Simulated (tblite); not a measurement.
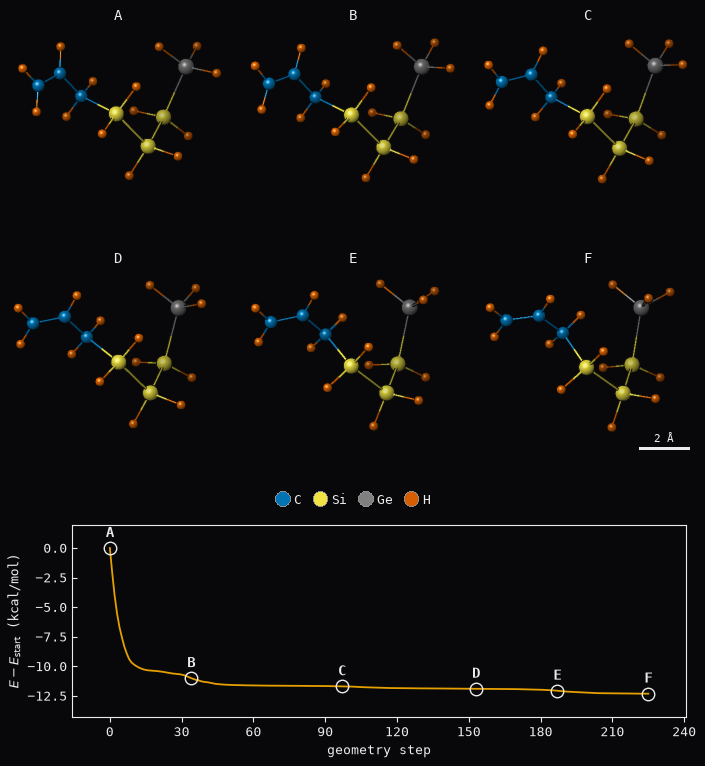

Frames of a relaxation of C3H14GeSi3, marked on the history of the run. The picture is a ball-and-stick view, seen at a tilt.

All numbers below come from GFN2-xTB geometry optimisation, gas phase (tblite). 

**What happens along the run?**

After 225 geometry steps the energy has fallen by 12.3 kcal/mol. The largest moves after the best rigid fit, 1.70 Å, are those of H atoms. Largest moves by element: H 1.70 Å, Ge 0.74 Å, C 0.65 Å, Si 0.51 Å. Some distances before and after: Si–Si 2.226 → 2.330 Å, Ge–H 1.558 → 1.503 Å, Ge–Si 2.314 → 2.343 Å, C–Si 1.888 → 1.917 Å. Bond angles that change, for instance: Si–Ge–H 109.3° → 117.1°, H–Ge–H 109.7° → 102.2°, Si–Ge–H 109.0° → 116.2°. Among other motions, groups turn about Ge–Si by about 45°, Si–Si by about 40°, C–C by about 35°. From step 0 to 34: an H atom moves most (0.44 Å), energy −11.0 kcal/mol. From step 34 to 97: H atoms move most (0.51 Å), energy −0.70 kcal/mol. From step 97 to 153: H atoms move most (0.49 Å), energy −0.20 kcal/mol. From step 153 to 187: an H atom moves most (0.58 Å), energy −0.16 kcal/mol. From step 187 to 225: an H atom moves most (0.40 Å), energy −0.25 kcal/mol.

```json
{"step": "0", "E − E(0), kcal/mol": "0.00"}
{"step": "1", "E − E(0), kcal/mol": "-2.12"}
{"step": "2", "E − E(0), kcal/mol": "-4.04"}
{"step": "3", "E − E(0), kcal/mol": "-5.53"}
{"step": "4", "E − E(0), kcal/mol": "-6.67"}
{"step": "5", "E − E(0), kcal/mol": "-7.53"}
{"step": "6", "E − E(0), kcal/mol": "-8.30"}
{"step": "7", "E − E(0), kcal/mol": "-8.88"}
{"step": "8", "E − E(0), kcal/mol": "-9.37"}
{"step": "9", "E − E(0), kcal/mol": "-9.66"}
{"step": "10", "E − E(0), kcal/mol": "-9.83"}
{"step": "21", "E − E(0), kcal/mol": "-10.43"}
{"step": "33", "E − E(0), kcal/mol": "-10.92"}
{"step": "44", "E − E(0), kcal/mol": "-11.48"}
{"step": "55", "E − E(0), kcal/mol": "-11.59"}
{"step": "67", "E − E(0), kcal/mol": "-11.63"}
{"step": "78", "E − E(0), kcal/mol": "-11.65"}
{"step": "89", "E − E(0), kcal/mol": "-11.66"}
{"step": "101", "E − E(0), kcal/mol": "-11.71"}
{"step": "112", "E − E(0), kcal/mol": "-11.80"}
{"step": "123", "E − E(0), kcal/mol": "-11.85"}
{"step": "134", "E − E(0), kcal/mol": "-11.86"}
{"step": "146", "E − E(0), kcal/mol": "-11.89"}
{"step": "157", "E − E(0), kcal/mol": "-11.91"}
{"step": "168", "E − E(0), kcal/mol": "-11.92"}
{"step": "180", "E − E(0), kcal/mol": "-11.98"}
{"step": "191", "E − E(0), kcal/mol": "-12.14"}
{"step": "202", "E − E(0), kcal/mol": "-12.26"}
{"step": "214", "E − E(0), kcal/mol": "-12.30"}
{"step": "225", "E − E(0), kcal/mol": "-12.31"}
```

Timing: the GFN2-xTB geometry optimisation behind this (21 atoms in its input) needed 2.6 s on one thread of Arm Neoverse V1, with a peak memory of 0.18 GiB. The host was shared, so the time is rough.
